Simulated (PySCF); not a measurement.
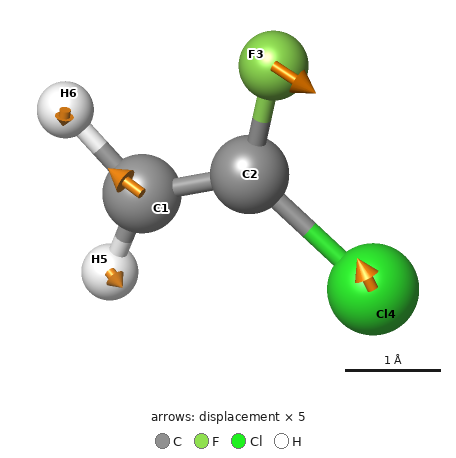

This is a relaxation of C₂H₂ClF. The starting structure is drawn; orange arrows show the displacements, 5 times their true length. The two geometries are superimposed by the best rigid fit.

The picture is a ball-and-stick view, seen at a tilt.

The start comes from MMFF94s. Its atoms were then displaced at random by about 0.03 Å.

Method: PySCF 2.14.0, density-fitted response routines, PBE0-D3(BJ)/def2-SVP geometry optimisation, gas phase. 

Q: What happened in the run?

A: The atom that moves furthest after the best rigid fit is F3 (0.11 Å). By element the largest moves are F 0.11 Å, C 0.09 Å, Cl 0.08 Å, H 0.05 Å. Some distances before and after: C1–H6 1.200 → 1.090 Å, C1–C2 1.264 → 1.327 Å, C2–Cl4 1.779 → 1.718 Å, C2–F3 1.338 → 1.318 Å. Bond angles that change, for instance: C2–C1–H5 129.6° → 120.3°, H5–C1–H6 113.2° → 120.4°, F3–C2–Cl4 118.0° → 112.0°. After 6 geometry steps the energy has fallen by 45.2 kJ/mol.

Cost: the PBE0-D3(BJ)/def2-SVP geometry optimisation behind this (6 atoms in its input) took 9 s on one thread of Arm Neoverse V1, with a peak memory of 0.29 GiB. The host was shared with other jobs, which can slow a run.
